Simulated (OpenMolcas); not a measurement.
# HS (SMILES [SH]): levels of theory compared

We compute a comparison of 6 runs (U-r2SCAN/3-21G, UB3LYP/3-21G, UM06-2X/3-21G, UPBE/3-21G, UPBE0/3-21G, ROCCSD(T)/3-21G) of HS. 

The results are computed with OpenMolcas 26.06.

## 1. The molecule

The species is HS (2 atoms), meant as a doublet with charge 0. SMILES: `[SH]`. The S1–H2 distance was set to 1.663 Å, away from the relaxed value.

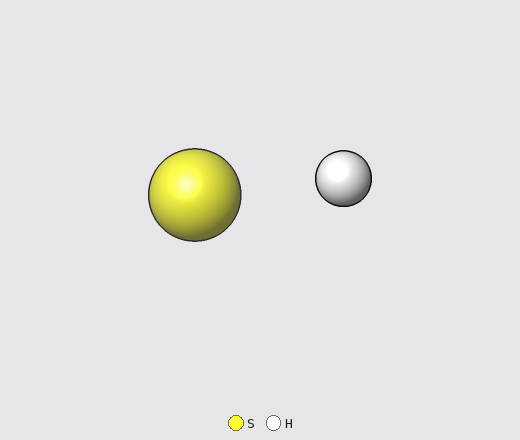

The structure, seen from a chosen angle (sulfur yellow, hydrogen white).

## 2. The energy at U-r2SCAN/3-21G (run 1)

The input, geom.xyz:

```xyz
2

S      0.852035    -0.278512     0.438145
H     -0.568010     0.185670    -0.292090
```

The input, run.inp:

```
&GATEWAY
 BasLib
 $CurrDir
 Coord
 geom.xyz
 Basis
 3-21G
 Group
 NoSym

&SEWARD
 GridInput
 Grid=UltraFine
 End of Grid

&SCF
 UHF
 Spin
 2
 KSDFT
 2
 1.0 MGGA_X_R2SCAN
 1.0 MGGA_C_R2SCAN
 Thresholds
 1e-10 1e-07 1e-07 1e-05
 PrOrbitals
 1 1
```

The basis set 3-21G is read from a file made from the Basis Set Exchange's data (not shown).

The run is started by

```sh
$ export MOLCAS_MEM=1860
$ pymolcas run.inp > run.log
```

Log:

```text
--- Start Module: gateway ---
[...]
--- Stop Module: gateway /rc=_RC_ALL_IS_WELL_ ---
--- Start Module: seward ---
[...]
      Basis functions           15
--- Stop Module: seward /rc=_RC_ALL_IS_WELL_ ---
--- Start Module: scf ---
[...]
       Convergence after  29 Iterations
[...]
::    Total KS-DFT energy                            -396.6903149447
[...]
      Total spin, S                                     0.5020605765
[...]
      Total electronic charge=   17.000000
      Total            charge=   -0.000000
[...]
      Dipole Moment (debye):
      Origin of the operator (angstrom)=    0.8086   -0.2643    0.4158
                   X= -9.8963E-01               Y=  3.2349E-01               Z= -5.0890E-01           Total=  1.1589E+00
      Quadrupole Moment (debye*angstrom):
[...]
--- Stop Module: scf /rc=_RC_ALL_IS_WELL_ ---
[...]
```

Run time: 6.9 s. Hardware: 1 thread of Arm Neoverse V2, shared host; peak memory 0.37 GiB.

## 3. The energy at UB3LYP/3-21G (run 2)

geom.xyz is that of step 2.

The input, run.input:

```
&GATEWAY
  BasLib=$CurrDir
  Coord=geom.xyz
  Basis=3-21G
  Group=NoSym

&SEWARD
  GridInput
  Grid=UltraFine
  End of Grid

&SCF
  UHF
  Spin=2
  KSDFT=B3LYP
  Thresholds=1e-10 1e-07 1e-07 1e-05
  PrOrbitals=1 1
```

The basis set 3-21G is read from a file made from the Basis Set Exchange's data (not shown).

The run is started by

```sh
$ export MOLCAS_MEM=1860
$ pymolcas run.input > run.log
```

Log:

```text
--- Start Module: gateway ---
[...]
--- Stop Module: gateway /rc=_RC_ALL_IS_WELL_ ---
--- Start Module: seward ---
[...]
      Basis functions           15
--- Stop Module: seward /rc=_RC_ALL_IS_WELL_ ---
--- Start Module: scf ---
[...]
       Convergence after  11 Iterations
[...]
::    Total KS-DFT energy                            -396.7625405654
[...]
      Total spin, S                                     0.5014270564
[...]
      Total electronic charge=   17.000000
      Total            charge=   -0.000000
[...]
      Dipole Moment (debye):
      Origin of the operator (angstrom)=    0.8086   -0.2643    0.4158
                   X= -8.7868E-01               Y=  2.8722E-01               Z= -4.5185E-01           Total=  1.0289E+00
      Quadrupole Moment (debye*angstrom):
[...]
--- Stop Module: scf /rc=_RC_ALL_IS_WELL_ ---
[...]
```

Run time: 3.3 s. Hardware: 1 thread of Arm Neoverse V2, shared host; peak memory 0.37 GiB.

Runs 3 to 5 aren't shown in full; the table further down has their settings and results.

## 4. The energy at ROCCSD(T)/3-21G (run 6)

geom.xyz is that of step 3.

The input, run.input:

```
&GATEWAY
 BasLib=$CurrDir
 Coord=geom.xyz
 Basis=3-21G
 Group=NoSym

&SEWARD

&SCF
 UHF
 Spin=2
 Thresholds=1e-10 1e-07 1e-07 1e-05
 PrOrbitals=1 1

&RASSCF
 FileOrb=$Project.UnaOrb
 Spin=2
 Nactel=1 0 0
 Inactive=8
 Ras2=1
 OutOrbitals=Canonical
 OrbListing=Nothing

&MOTRA
 JobIph
 Frozen=5

&CCSDT
 CCT
 Triples=3
 Iterations=80
 Accuracy=1e-08
 Extrapolation=5 4
```

The basis set 3-21G is read from a file made from the Basis Set Exchange's data (not shown).

The run is started by

```sh
$ export MOLCAS_MEM=1860
$ pymolcas run.input > run.log
```

Log:

```text
--- Start Module: gateway ---
[...]
--- Stop Module: gateway /rc=_RC_ALL_IS_WELL_ ---
[...]
      Basis functions           15
[...]
       Convergence after  13 Iterations
[...]
::    Total SCF energy                               -396.0942152943
[...]
      Total spin, S                                     0.5244234215
[...]
      Number of active orbitals                  1
[...]
      Spin quantum number                      0.5
[...]
      Active orbitals                            1
[...]
      Number of CSFs                             1
[...]
      Number of root(s) required                 1
[...]
      Convergence after  6 iterations
[...]
      printout of CI-coefficients larger than  0.05 for root  1
      energy=    -396.092517
      conf/sym  1     Coeff  Weight
             1  u   1.00000 1.00000
      Natural orbitals and occupation numbers for root  1
      sym 1:   1.000000
      ************************************************************************************************************************
      *                                                    Final results                                                     *
[...]
::    RASSCF root number  1 Total energy:   -396.09251728
[...]
      Total electronic charge=   17.000000
      Total            charge=   -0.000000
[...]
      Dipole Moment (debye):
      Origin of the operator (angstrom)=    0.8086   -0.2643    0.4158
                   X= -9.3023E-01               Y=  3.0407E-01               Z= -4.7836E-01           Total=  1.0893E+00
      Quadrupole Moment (debye*angstrom):
[...]
--- Start Module: motra ---
[...]
      *** WARNING: Default frozen orbitals is overwritten by user input.
      *** Default values:   5
[...]
--- Stop Module: motra /rc=_RC_ALL_IS_WELL_ ---
--- Start Module: ccsdt ---
[...]
      Convergence after                    17  Iterations
      Total energy (diff) :    -396.15547015       0.00000001
[...]
 METHOD                       : CCSD+T(CCSD)+<T3(1)WT1>+<T3(1)UT2> = CCSD(T)
[...]
       CCSD     =      -396.1554701508862
[...]
--- Stop Module: ccsdt /rc=_RC_ALL_IS_WELL_ ---
[...]
```

Wall time 2.2 s (1 thread of Arm Neoverse V2, shared host); peak memory 0.37 GiB.

## 5. Overview of the runs

| run | level | integration grid | frozen core orbitals | energy (Eh) | dipole moment (D) | HOMO energy (eV) | LUMO energy (eV) | wall time |
| --- | --- | --- | --- | --- | --- | --- | --- | --- |
| 1 | U-r2SCAN/3-21G | UltraFine | – | -396.690315 | 1.16 | -6.28 | -5.47 | 6.9 s |
| 2 | UB3LYP/3-21G | UltraFine | – | -396.762541 | 1.03 | -7.02 | -4.91 | 3.3 s |
| 3 | UM06-2X/3-21G | UltraFine | – | -396.713459 | 1.14 | -8.41 | -3.53 | 11 s |
| 4 | UPBE/3-21G | UltraFine | – | -396.563896 | 1.08 | -5.94 | -5.77 | 2.8 s |
| 5 | UPBE0/3-21G | UltraFine | – | -396.600584 | 1.13 | -7.31 | -4.57 | 2.8 s |
| 6 | ROCCSD(T)/3-21G | – | 5 | -396.155961 | – | – | – | 2.2 s |

## 6. Outcome

| quantity | value |
| --- | --- |
| run 6: total energy | -396.15596 Eh |
| run 6: (T) correction | -0.49 mEh |

**Reading.** Over runs 1, 2, 3, 4, 5 the dipole moment (its size) runs from 1.03 D (UB3LYP/3-21G) to 1.16 D (U-r2SCAN/3-21G). Totals of different functionals can't be ranked against each other. All runs together took 28 s, the longest 11 s.
